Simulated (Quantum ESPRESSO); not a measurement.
# Rhodium (Fm-3m): electron-phonon coupling, part 2 of 3

How strong is the electron-phonon coupling in Rhodium (Fm-3m)?

Quantum ESPRESSO 7.5; DFT PBE, scalar-relativistic, plane waves, PseudoDojo norm-conserving pseudopotentials.

So far. Step 2 (A probe with smearing): No gap opens on this mesh, so smearing is kept; the start stands at 8.9 GPa. Step 4 (Self-consistent run for the response): The cell stands at -0.12 GPa, close enough for phonons. The relaxed cell has a = 3.832 Å (conventional setting).

The database entry behind the starting cell differs from later determinations by our own check (an axis about 0.2 % short against later determinations), so it need not match the best structure at ambient conditions.

**7. Phonons on a q mesh**

Linear response treats each wavevector in the unit cell, with no supercell; the 4×4×4 mesh fixes the range of the force constants to be had. The change of the potential is kept for the electron-phonon matrix elements.

ph.in reads:

```
phonons
 &inputph
    prefix='x',
    outdir='./tmp',
    fildyn='x.dyn',
    tr2_ph=1.0d-18,
    alpha_mix(1)=0.4,
    nmix_ph=8,
    ldisp=.true.,
    nq1=4,
    nq2=4,
    nq3=4,
    electron_phonon='interpolated',
    fildvscf='dvscf',
    el_ph_sigma=0.005,
    el_ph_nsigma=10,
 /
```

Command:

```bash
> OMP_NUM_THREADS=1 mpirun -n 4 ph.x -nk 4 -in ph.in > ph.out
```

Numbers of over 12 decimals in the logs are rounded to 6 here.

The log of the run:

```text
[banners, grids, parts of the stress and lines that vanish by symmetry left out]
[banner, memory and clock lines left out]
Program PHONON v.7.5

     ./tmp/x.save/

     IMPORTANT: XC functional enforced from input :
     Exchange-correlation= PBE
                           (   1   4   3   4   0   0   0)
     Any further DFT definition will be discarded
     Please, verify this is what you really want

     G-vector sticks info

     Reading collected, re-writing distributed wavefunctions in ./tmp/

     Dynamical matrices for ( 4, 4, 4)  uniform grid of q-points
     (   8 q-points):
       N         xq(1)         xq(2)         xq(3)
       1   0.000000000   0.000000000   0.000000000
       2   0.176776695   0.176776695  -0.176776695
[...]
Number and degeneracy of irreps per q-point
       N         xq(1)         xq(2)         xq(3)   N irreps
       1   0.000000000   0.000000000   0.000000000       1
        3
       2   0.176776695   0.176776695  -0.176776695       2
        1   2
[...]
1   2
[...]
1   2
[...]
No degeneracy
[...]
No degeneracy
       7  -0.707106781   0.000000000   0.000000000       2
        1   2
       8  -0.707106781   0.353553391   0.000000000       2
        1   2

     Saving dvscf to file. Distribute only q points, not irreducible representations.

     Calculation of q =    0.0000000   0.0000000   0.0000000

     phonons

     bravais-lattice index     =            0
     lattice parameter (alat)  =       5.1211  a.u.
     unit-cell volume          =      94.9653 (a.u.)^3
     number of atoms/cell      =            1
     number of atomic types    =            1
     kinetic-energy cut-off    =      88.0000  Ry
     charge density cut-off    =     352.0000  Ry
     convergence threshold     =      1.0E-18
     beta                      =       0.4000
     number of iterations used =            8
     Exchange-correlation= PBE
                           (   1   4   3   4   0   0   0)

     celldm(1)=    5.12106  celldm(2)=    0.00000  celldm(3)=    0.00000
     celldm(4)=    0.00000  celldm(5)=    0.00000  celldm(6)=    0.00000

     crystal axes: (cart. coord. in units of alat)
               a(1) = (  0.0000  0.7071  0.7071 )
               a(2) = (  0.7071  0.0000  0.7071 )
               a(3) = (  0.7071  0.7071  0.0000 )

     reciprocal axes: (cart. coord. in units 2 pi/alat)
               b(1) = ( -0.7071  0.7071  0.7071 )
               b(2) = (  0.7071 -0.7071  0.7071 )
               b(3) = (  0.7071  0.7071 -0.7071 )

     Atoms inside the unit cell:

     Cartesian axes

     site n.  atom      mass           positions (alat units)
        1  Rh    102.9055   tau(    1) = (    0.00000    0.00000    0.00000  )

     Computing dynamical matrix for
                    q = (   0.0000000   0.0000000   0.0000000 )

     49 Sym.Ops. (with q -> -q+G )

     G cutoff =  233.8315  (  10657 G-vectors)     FFT grid: ( 32, 32, 32)

     number of k points=   145  Marzari-Vanderbilt smearing, width (Ry)=  0.0200

     PseudoPot. # 1 for Rh read from file:
     ./pseudo/Rh.upf
     Pseudo is Norm-conserving + core correction, Zval = 17.0

     Mode symmetry, O_h (m-3m)  point group:

     Atomic displacements:
     There are    1 irreducible representations

     Representation     1      3 modes -  To be done

     Alpha used in Ewald sum =   2.8000

     Representation #   1 modes #   1   2   3

     Self-consistent Calculation
      iter #   1   av.it.:   7.9
      thresh= 1.000E-02 alpha_mix =  0.400 |ddv_scf|^2 =  1.070E-05
      iter #   2   av.it.:  10.7
      thresh= 3.272E-04 alpha_mix =  0.400 |ddv_scf|^2 =  1.188E-06
[...]
End of self-consistent calculation

     Convergence has been achieved

     Number of q in the star =    1
     List of q in the star:
[...]
Diagonalizing the dynamical matrix

     q = (    0.000000000   0.000000000   0.000000000 )

 **************************************************************************
     freq (    1) =       0.019289 [THz] =       0.643407 [cm-1]
     freq (    2) =       0.019289 [THz] =       0.643407 [cm-1]
     freq (    3) =       0.019289 [THz] =       0.643407 [cm-1]
 **************************************************************************

     Mode symmetry, O_h (m-3m)  point group:

     freq (   1-   3) =          0.6  [cm-1]   --> T_1u G_15  G_4- I
     Electron-phonon interaction  ...

     [... narrower broadenings left out ...]
     Gaussian Broadening:   0.020 Ry, ngauss=   0
     DOS =  9.526626 states/spin/Ry/Unit Cell at Ef= 21.989422 eV
     lambda(    1)=  0.0000   gamma=    0.08 GHz
     lambda(    2)=  0.0000   gamma=    0.07 GHz
     lambda(    3)=  0.0000   gamma=    0.07 GHz
     [... wider broadenings left out ...]

     Number of q in the star =    1
     List of q in the star:
[...]
Calculation of q =    0.1767767   0.1767767  -0.1767767
     [... set-up and bands at k+q left out ...]

     Mode symmetry, C_3v (3m)   point group:

     Atomic displacements:
     There are    2 irreducible representations

     Representation     1      1 modes -  To be done

[...]
Message from routine init_vloc:
     Interpolation table for Vloc re-allocated

     Alpha used in Ewald sum =   2.8000

     Representation #   1 mode #   1

     Self-consistent Calculation

[...]
[... iterations left out ...]
[...]
End of self-consistent calculation

     Convergence has been achieved

     Representation #   2 modes #   2   3

[...]
[... iterations left out ...]
[...]
Convergence has been achieved

[...]
Diagonalizing the dynamical matrix

     q = (    0.176776695   0.176776695  -0.176776695 )

[...]
freq (    1) =       2.858540 [THz] =      95.350631 [cm-1]
     freq (    2) =       2.858540 [THz] =      95.350631 [cm-1]
     freq (    3) =       5.674273 [THz] =     189.273363 [cm-1]
[...]
Mode symmetry, C_3v (3m)   point group:

     freq (   1-   2) =         95.4  [cm-1]   --> E    L_3
     freq (   3-   3) =        189.3  [cm-1]   --> A_1  L_1
     Electron-phonon interaction  ...

     [... narrower broadenings left out ...]
     Gaussian Broadening:   0.020 Ry, ngauss=   0
     DOS =  9.526626 states/spin/Ry/Unit Cell at Ef= 21.989422 eV
     lambda(    1)=  0.1748   gamma=   12.99 GHz
     lambda(    2)=  0.1723   gamma=   12.80 GHz
     lambda(    3)=  0.0818   gamma=   23.96 GHz
     [... wider broadenings left out ...]

[...]
[... set-up and bands at k+q left out ...]

     Mode symmetry, D_3d (-3m)  point group:

[...]
Representation #   1 mode #   1

[...]
Convergence has been achieved

     Representation #   2 modes #   2   3

[...]
Convergence has been achieved

[...]
q = (   -0.353553391  -0.353553391   0.353553391 )

[...]
freq (    1) =       3.997611 [THz] =     133.345958 [cm-1]
     freq (    2) =       3.997611 [THz] =     133.345958 [cm-1]
     freq (    3) =       7.044853 [THz] =     234.990988 [cm-1]
[...]
Mode symmetry, D_3d (-3m)  point group:

     freq (   1-   2) =        133.3  [cm-1]   --> E_u  L_3'
     freq (   3-   3) =        235.0  [cm-1]   --> A_2u L_2'
[...]
lambda(    1)=  0.1423   gamma=   20.69 GHz
     lambda(    2)=  0.1431   gamma=   20.80 GHz
     lambda(    3)=  0.0773   gamma=   34.91 GHz
[...]
Mode symmetry, C_4v (4mm)  point group:

[...]
Convergence has been achieved

     Representation #   2 modes #   2   3

[...]
Convergence has been achieved

[...]
q = (    0.353553391   0.000000000   0.000000000 )

[...]
freq (    1) =       3.931881 [THz] =     131.153444 [cm-1]
     freq (    2) =       3.931881 [THz] =     131.153444 [cm-1]
     freq (    3) =       6.025592 [THz] =     200.992130 [cm-1]
[...]
Mode symmetry, C_4v (4mm)  point group:

     freq (   1-   2) =        131.2  [cm-1]   --> E    G_5 D_5
     freq (   3-   3) =        201.0  [cm-1]   --> A_1  G_1 D_1
[...]
lambda(    1)=  0.1204   gamma=   16.94 GHz
     lambda(    2)=  0.1217   gamma=   17.11 GHz
     lambda(    3)=  0.0502   gamma=   16.57 GHz
[...]
Mode symmetry, C_s (m)     point group:

[...]
Convergence has been achieved

[...]
Convergence has been achieved

[...]
Convergence has been achieved

[...]
q = (   -0.176776695  -0.530330086   0.530330086 )

[...]
freq (    1) =       4.739485 [THz] =     158.092210 [cm-1]
     freq (    2) =       5.040719 [THz] =     168.140292 [cm-1]
     freq (    3) =       6.539133 [THz] =     218.122010 [cm-1]
[...]
Mode symmetry, C_s (m)     point group:

     freq (   1-   1) =        158.1  [cm-1]   --> A''
     freq (   2-   2) =        168.1  [cm-1]   --> A'
     freq (   3-   3) =        218.1  [cm-1]   --> A'
[...]
lambda(    1)=  0.1376   gamma=   28.12 GHz
     lambda(    2)=  0.2264   gamma=   52.32 GHz
     lambda(    3)=  0.1064   gamma=   41.39 GHz
[...]
Mode symmetry, C_2v (mm2)  point group:

[...]
Convergence has been achieved

[...]
Convergence has been achieved

[...]
Convergence has been achieved

[...]
q = (    0.000000000  -0.353553391   0.353553391 )

[...]
freq (    1) =       4.065336 [THz] =     135.605011 [cm-1]
     freq (    2) =       4.764651 [THz] =     158.931655 [cm-1]
     freq (    3) =       6.496328 [THz] =     216.694182 [cm-1]
[...]
Mode symmetry, C_2v (mm2)  point group:

     freq (   1-   1) =        135.6  [cm-1]   --> B_1  D_3  S_3
     freq (   2-   2) =        158.9  [cm-1]   --> B_2  D_4  S_4
     freq (   3-   3) =        216.7  [cm-1]   --> A_1  D_1  S_1
[...]
lambda(    1)=  0.1783   gamma=   26.81 GHz
     lambda(    2)=  0.2059   gamma=   42.52 GHz
     lambda(    3)=  0.0919   gamma=   35.28 GHz
[...]
Calculation of q =   -0.7071068   0.0000000   0.0000000
     [... set-up and bands at k+q left out ...]

     Mode symmetry, D_4h(4/mmm) point group:

     Atomic displacements:
     There are    2 irreducible representations

[...]
Alpha used in Ewald sum =   2.8000

     Representation #   1 mode #   1

[...]
Convergence has been achieved

     Representation #   2 modes #   2   3

[...]
Convergence has been achieved

[...]
Diagonalizing the dynamical matrix

     q = (   -0.707106781   0.000000000   0.000000000 )

[...]
freq (    1) =       5.373114 [THz] =     179.227779 [cm-1]
     freq (    2) =       5.373114 [THz] =     179.227779 [cm-1]
     freq (    3) =       6.609887 [THz] =     220.482100 [cm-1]
[...]
Mode symmetry, D_4h(4/mmm) point group:

     freq (   1-   2) =        179.2  [cm-1]   --> E_u  X_5' M_5'
     freq (   3-   3) =        220.5  [cm-1]   --> A_2u X_4' M_4'
     Electron-phonon interaction  ...

     [... narrower broadenings left out ...]
     Gaussian Broadening:   0.020 Ry, ngauss=   0
     DOS =  9.526626 states/spin/Ry/Unit Cell at Ef= 21.989422 eV
     lambda(    1)=  0.1704   gamma=   44.75 GHz
     lambda(    2)=  0.1714   gamma=   45.01 GHz
     lambda(    3)=  0.1632   gamma=   64.85 GHz
     [... wider broadenings left out ...]

[...]
Calculation of q =   -0.7071068   0.3535534   0.0000000
     [... set-up and bands at k+q left out ...]

     Mode symmetry, D_2d (-42m) point group:

     Atomic displacements:
     There are    2 irreducible representations

     Representation     1      1 modes -  To be done

     Representation     2      2 modes -  To be done

     Alpha used in Ewald sum =   2.8000

     Representation #   1 mode #   1

     Self-consistent Calculation

[...]
[... iterations left out ...]
[...]
End of self-consistent calculation

     Convergence has been achieved

     Representation #   2 modes #   2   3

     Self-consistent Calculation

      iter #   1   av.it.:   8.9
      thresh= 1.000E-02 alpha_mix =  0.400 |ddv_scf|^2 =  1.742E-04

      [... iterations left out ...]
      iter #  11   av.it.:  12.2
      thresh= 1.975E-10 alpha_mix =  0.400 |ddv_scf|^2 =  1.205E-20

     End of self-consistent calculation

     Convergence has been achieved

     Number of q in the star =    6
     List of q in the star:
[...]
Diagonalizing the dynamical matrix

     q = (   -0.707106781   0.353553391   0.000000000 )

 **************************************************************************
     freq (    1) =       5.328290 [THz] =     177.732608 [cm-1]
     freq (    2) =       5.841522 [THz] =     194.852186 [cm-1]
     freq (    3) =       5.841522 [THz] =     194.852186 [cm-1]
 **************************************************************************

     Mode symmetry, D_2d (-42m) point group:

     freq (   1-   1) =        177.7  [cm-1]   --> B_2  X_3  W_2
     freq (   2-   3) =        194.9  [cm-1]   --> E    X_5  W_3
     Electron-phonon interaction  ...

     [... narrower broadenings left out ...]
     Gaussian Broadening:   0.020 Ry, ngauss=   0
     DOS =  9.526626 states/spin/Ry/Unit Cell at Ef= 21.989422 eV
     lambda(    1)=  0.1942   gamma=   50.16 GHz
     lambda(    2)=  0.1535   gamma=   47.65 GHz
     lambda(    3)=  0.1521   gamma=   47.22 GHz
     [... wider broadenings left out ...]

     Number of q in the star =    6
     List of q in the star:
[...]
5   0.353553391   0.000000000  -0.707106781
          6  -0.353553391  -0.000000000   0.707106781


[key lines of the parts left out:]
the Fermi energy is    22.0049 ev
```

Wall time 62 min (4 MPI ranks of Arm Neoverse V1, shared host); 4.1 h of CPU time.

Numbers from this step:

* largest acoustic frequency at the zone centre before the sum rule: 0.64 cm⁻¹
* lowest mode on the q mesh (acoustic ones at the zone centre apart): 95.35 cm⁻¹

Frequencies (cm⁻¹) at each irreducible wavevector; negative means imaginary. Frequencies by wavevector:

| q (fractions) | star | mode 1 | mode 2 | mode 3 |
| --- | --- | --- | --- | --- |
| 0 0 0 | 1 | 0.64 | 0.64 | 0.64 |
| 0 0 0.25 | 8 | 95.35 | 95.35 | 189.3 |
| 0 0 -0.5 | 4 | 133.3 | 133.3 | 235 |
| 0 0.25 0.25 | 6 | 131.2 | 131.2 | 201 |
| 0 0.25 -0.5 | 24 | 158.1 | 168.1 | 218.1 |
| 0 0.25 -0.25 | 12 | 135.6 | 158.9 | 216.7 |
| 0 -0.5 -0.5 | 3 | 179.2 | 179.2 | 220.5 |
| 0.25 -0.5 -0.25 | 6 | 177.7 | 194.8 | 194.8 |

Couplings of single modes at a Gaussian broadening of 0.02 Ry, as ph.x prints them; it sets λ to zero for modes under 20 cm⁻¹. Mode couplings:

| q (fractions) | mode | frequency (cm⁻¹) | λ | linewidth γ (GHz) |
| --- | --- | --- | --- | --- |
| 0 0 0.25 | 1 | 95.35 | 0.1748 | 12.99 |
| 0 0 0.25 | 2 | 95.35 | 0.1723 | 12.8 |
| 0 0 0.25 | 3 | 189.3 | 0.0818 | 23.96 |
| 0 0 -0.5 | 1 | 133.3 | 0.1423 | 20.69 |
| 0 0 -0.5 | 2 | 133.3 | 0.1431 | 20.8 |
| 0 0 -0.5 | 3 | 235 | 0.0773 | 34.91 |
| 0 0.25 0.25 | 1 | 131.2 | 0.1204 | 16.94 |
| 0 0.25 0.25 | 2 | 131.2 | 0.1217 | 17.11 |
| 0 0.25 0.25 | 3 | 201 | 0.0502 | 16.57 |
| 0 0.25 -0.5 | 1 | 158.1 | 0.1376 | 28.12 |
| 0 0.25 -0.5 | 2 | 168.1 | 0.2264 | 52.32 |
| 0 0.25 -0.5 | 3 | 218.1 | 0.1064 | 41.39 |
| 0 0.25 -0.25 | 1 | 135.6 | 0.1783 | 26.81 |
| 0 0.25 -0.25 | 2 | 158.9 | 0.2059 | 42.52 |
| 0 0.25 -0.25 | 3 | 216.7 | 0.0919 | 35.28 |
| 0 -0.5 -0.5 | 1 | 179.2 | 0.1704 | 44.75 |
| 0 -0.5 -0.5 | 2 | 179.2 | 0.1714 | 45.01 |
| 0 -0.5 -0.5 | 3 | 220.5 | 0.1632 | 64.85 |
| 0.25 -0.5 -0.25 | 1 | 177.7 | 0.1942 | 50.16 |
| 0.25 -0.5 -0.25 | 2 | 194.8 | 0.1535 | 47.65 |
| 0.25 -0.5 -0.25 | 3 | 194.8 | 0.1521 | 47.22 |

The acoustic modes at Γ come out as far as 0.6 cm⁻¹ from zero, where they should vanish, a small numerical error.

**8. Force constants in real space**

The dynamical matrices of the mesh are Fourier-transformed to force constants in real space.

q2r.in reads:

```
 &input
    fildyn='x.dyn',
    zasr='crystal',
    flfrc='x.fc',
    la2F=.true.,
 /
```

Command:

```bash
> q2r.x < q2r.in > q2r.out
```

The log of the run:

```text
[banners, grids, parts of the stress and lines that vanish by symmetry left out]
[banner, memory and clock lines left out]
Program Q2R v.7.5

  reading grid info from file x.dyn0

  reading force constants from file x.dyn1
  Dielectric Tensor not found
  nqs=            1
 q=   0.00000000  0.00000000  0.00000000
  reading force constants from file x.dyn2
  nqs=            8
 q=   0.17677670  0.17677670 -0.17677670
[...]
reading force constants from file x.dyn7
  nqs=            3
[...]
reading force constants from file x.dyn8
  nqs=            6
[...]
q=   0.35355339  0.00000000 -0.70710678
 q=  -0.35355339 -0.00000000  0.70710678

      q-space grid ok, #points =   64

      fft-check success (sum of imaginary terms < 10^-12)

   Preparing gamma for a2F

 Broadening =      0.005
      q-space grid ok, #points =   64

      fft-check success (sum of imaginary terms < 10^-12)

 Broadening =      0.010
[...]
Broadening =      0.045
      q-space grid ok, #points =   64

      fft-check success (sum of imaginary terms < 10^-12)

 Broadening =      0.050
      q-space grid ok, #points =   64

      fft-check success (sum of imaginary terms < 10^-12)
```

Wall time 0.47 s (1 thread).

**9. Dispersion**

From the force constants any wavevector is cheap; points of the mesh come back as solved, but for the sum rule and, in polar crystals, the LO-TO term at Γ; the rest is interpolation.

matdyn.in reads:

```
 &input
    asr='crystal',
    flfrc='x.fc',
    flfrq='x.freq',
    flvec='x.modes',
    q_in_band_form=.true.,
    q_in_cryst_coord=.true.,
 /
8
  0.0000000   0.0000000   0.0000000  12  ! GAMMA
  0.5000000   0.0000000   0.5000000  12  ! X
  0.6250000   0.2500000   0.6250000   1  ! U
  0.3750000   0.3750000   0.7500000  12  ! K
  0.0000000   0.0000000   0.0000000  12  ! GAMMA
  0.5000000   0.5000000   0.5000000  12  ! L
  0.5000000   0.2500000   0.7500000  12  ! W
  0.5000000   0.0000000   0.5000000   1  ! X
```

Command:

```bash
> matdyn.x -in matdyn.in > matdyn.out
```

The log of the run:

```text
[banner, memory and clock lines left out]
Program MATDYN v.7.5

 mass for atomic type   1 not given; uses mass from file x.fc
 Norm of the difference between old and new effective charges:    0.000000

 Norm of the difference between old and new force-constants:   6.9715e-07

     Message from routine matdyn:
     Z* not found in file x.fc, TO-LO splitting at q=0 will be absent!
     Message from routine matdyn:
     Z* not found in file x.fc, TO-LO splitting at q=0 will be absent!

Note: The following floating-point exceptions are signalling: IEEE_UNDERFLOW_FLAG
```

It took 0.46 s on 1 thread.

This step gave:

* lowest frequency on the path: 0 cm⁻¹
* mean frequency: 168.2 cm⁻¹
* Debye temperature (second moment): 321 K
* logarithmic mean frequency: 162.6 cm⁻¹

Matdyn.x, sum rule crystal. The phonon branches at the labelled points (cm⁻¹):

| point | branch 1 | branch 2 | branch 3 |
| --- | --- | --- | --- |
| Γ | 0 | 0 | 0 |
| X | 179 | 179 | 220 |
| U | 168 | 192 | 203 |
| jump to K | 168 | 192 | 203 |
| Γ | 0 | 0 | 0 |
| L | 133 | 133 | 235 |
| W | 178 | 195 | 195 |
| X | 179 | 179 | 220 |

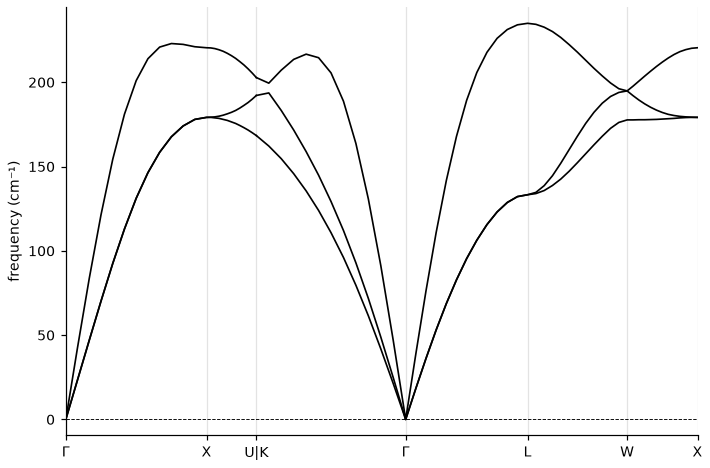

Phonon branches along the path.

Lowest modes at the softest wavevector of the mesh; phase exp(i q.(R + tau)). Modes at q = (0.000, 0.250, 0.000):

| mode | frequency (cm⁻¹) |
| --- | --- |
| 1 | 95.4 |
| 2 | 95.4 |
| 3 | 189.3 |

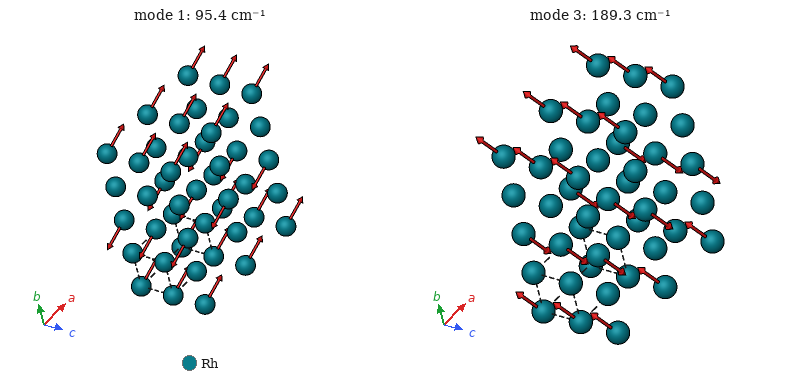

Displacement patterns of modes 1 and 3 at q = (0.000, 0.250, 0.000); arrows are exaggerated. 2×4×2 cells are drawn. The axes are those of the cell as run, not the conventional ones. Some periodic images of atoms are drawn too.

Force constants by pair (phonopy on the run's constants); pairs near half the supercell's span include their periodic images. Pair force constants, by row:

| atom | neighbour | distance (Å) | third of the trace (eV/Å²) | along the pair's line (eV/Å²) |
| --- | --- | --- | --- | --- |
| Rh1 | itself | 0 | 11.3 | – |
| Rh1 | Rh | 2.71 | -0.7207 | -2.343 |
| Rh1 | Rh | 3.832 | -0.044 | -0.543 |
| Rh1 | Rh | 4.694 | -0.0934 | -0.2916 |
| Rh1 | Rh | 5.42 | -0.05 | -0.1085 |
| Rh1 | Rh | 6.06 | 0.0178 | 0.027 |
| Rh1 | Rh | 6.638 | -0.0616 | -0.0616 |

Harmonic mean-square displacement, third of the trace. Mean-square displacements:

| T (K) | Rh1 U_eq (Å²) |
| --- | --- |
| 0 | 0.00106 |
| 100 | 0.00145 |
| 300 | 0.00341 |
| 600 | 0.00663 |

Mode patterns, pair constants, displacements and means over the zone were worked out by phonopy from the force constants of q2r.x.

All branches are real along the path.

[end of part 2 of 3]

[Host names and launcher messages were left out of these logs when they were recorded.]

[Logs are printed without paths, hosts, clocks, repeated set-up lines and the standing remarks that a program may print on its own settings, such as how far it seeks lower states.]

[Hosts, paths, dates, database ids (printed as entryN), source tags and the programs' standing remarks are cut or masked in the printed files.]
